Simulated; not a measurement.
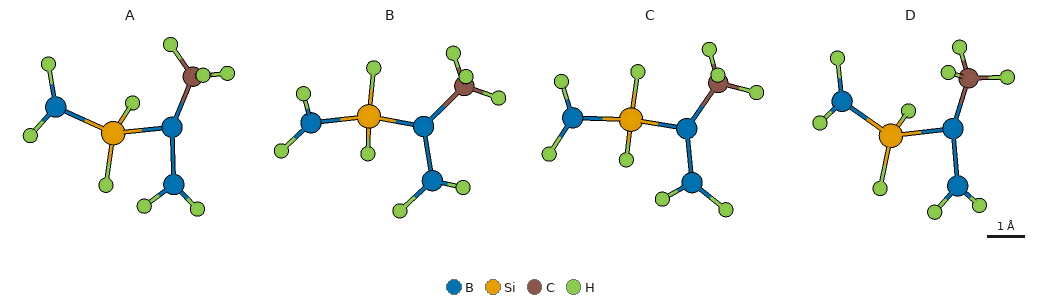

4 geometries from one relaxation of CH9B3Si, in shuffled order. Style: ball-and-stick. Shown at a tilt.

The run was meant to prepare an end point of a later path (hydrogen shift) calculation, from a guessed geometry; whether the relaxed structure still is that end point isn't judged here.

The calculation used an electronic-structure code, UKS PBE-D4/6-31G. (collinear spin; force threshold 0.02 eV/Å; at most 50 steps)

Q: Put them in the order of the run, from the start to the converged end.

A: B, C, A, D. They are steps 0, 7, 14, 47, at +1.616 eV, +0.230 eV, +0.048 eV relative to the last. The energy falls by 1.616 eV in 43 accepted moves (47 points after the start). The largest force component goes from 3.3 to 0.0086 eV/Å. The line search rejected the trial steps at points 16, 34, 39, 46 of the run, counted from 0. The forces were under the threshold at step 24 (counted from 0), but the run went on from there. The atom that moves furthest after the best rigid fit is an H atom (2.42 Å). Largest moves by element: H 2.42 Å, B 0.80 Å, C 0.71 Å, Si 0.54 Å. Some distances before and after: B–Si 3.185 → 2.600 Å, B–Si 1.917 → 2.168 Å, B–B 1.729 → 1.593 Å, B–H 1.112 → 1.210 Å. Bond angles that change, for instance: B–B–C 116.2° → 153.0°, Si–B–B 121.7° → 86.0°, B–Si–B 108.7° → 98.8°. Among other motions, groups turn about B–B by about 90°, B–Si by about 65°, B–Si by about 35°.

Time and hardware: the PBE-D4/6-31G relaxation behind this (14 atoms in its input) needed 2.2 min (wall time) on 2 threads of Arm Neoverse V1, with a peak memory of 0.18 GiB. Launch command: `dft run input.yaml --threads 2 --pin off --max-ram 3072MiB --backend cpu --events-out ev --progress --plain --runs-dir out`. The host was shared, so the time is rough. The program was a development build.
